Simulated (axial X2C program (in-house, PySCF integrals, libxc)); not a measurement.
Relativistic diatomic calculation, with input and output: MnB⁻

System: MnB⁻, single determinant with Ω = 3/2.
Method: PBE0, two-component X2C with atomic mean-field Coulomb and Gaunt terms, Mn dyall-acv3z, B dyall-av3z (cores contracted) (axial X2C program (in-house, PySCF integrals, libxc)).

**Input file**
```
{"zs": [25, 5], "q": -1, "bas": ["dyall-acv3z", "dyall-av3z"], "levels": ["PBE0", "HF", "r2SCAN0"], "cc": true, "r0": 2.04, "thr": -2.0, "nmax": 90, "npts": 10, "nst": 2, "ntry": 6}
```

The line is the task of a batch: nuclear charges, charge, bases, the levels to run, a first guess of the distance and further settings. This report covers PBE0 with spin-orbit coupling. The log is that of the reference distance 1.982 Å, started from orbitals converged before.

Hardware: 1 thread of Intel Xeon (Sapphire Rapids), 64 GiB of memory available, shared host.

Launched within a batch (the task file carries these settings):
```bash
python <driver script> task.json out
```

**Log**
```
two-component X2C + atomic mean field  PBE0
basis functions 182  fitting functions 987  grid points 5076
iter        total energy     max residual
   1      -1182.790686625     2.45e-05
   2      -1182.790686627     5.42e-06
converged
one-electron -1700.50677018  Coulomb 541.12860722  exact exchange -13.82344582  xc functional -42.66050361  nuclear repulsion 33.37394115  atomic mean-field constant -0.30251540
```

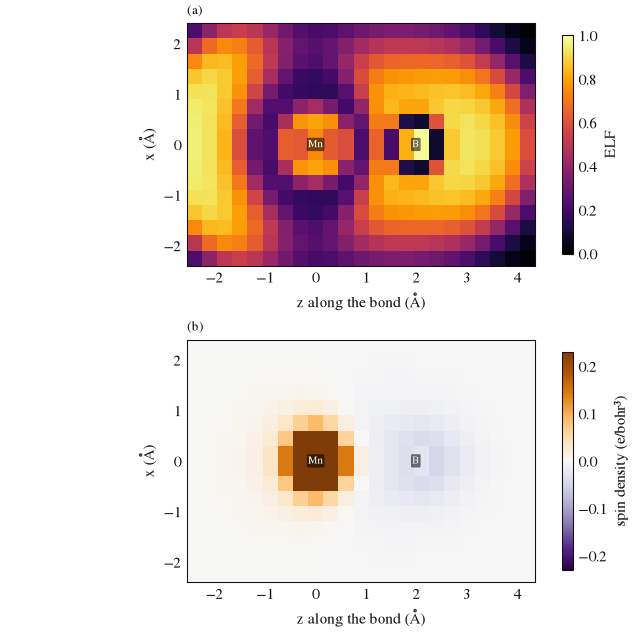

*(a) electron localisation function; (b) spin density, in a plane that holds the axis, at 1.98 Å, on points 0.3 Å apart (one half computed, the other mirrored); the structure near the nuclei is finer than these points.*

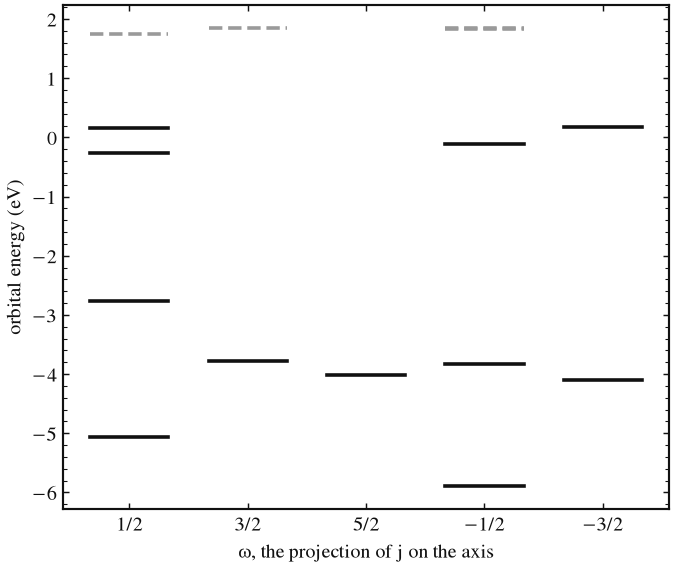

*Orbital energies near the frontier at 1.98 Å, filled (solid) and empty (dashed).*

The highest filled spinor (−3/2; 58 % B p, 27 % Mn d) lies at 0.17 eV, the lowest empty one (1/2; 80 % Mn p, 18 % Mn s) at 1.75 eV. A filled level above zero is held only by the finite basis .

**Outcome**

- outcome: not converged in a step after the SCF shown
- wall time: 10 s
- peak memory: 0.66 GiB

**What went wrong**

The SCF whose log is shown converged, but a later step did not. The run therefore gave no full result.
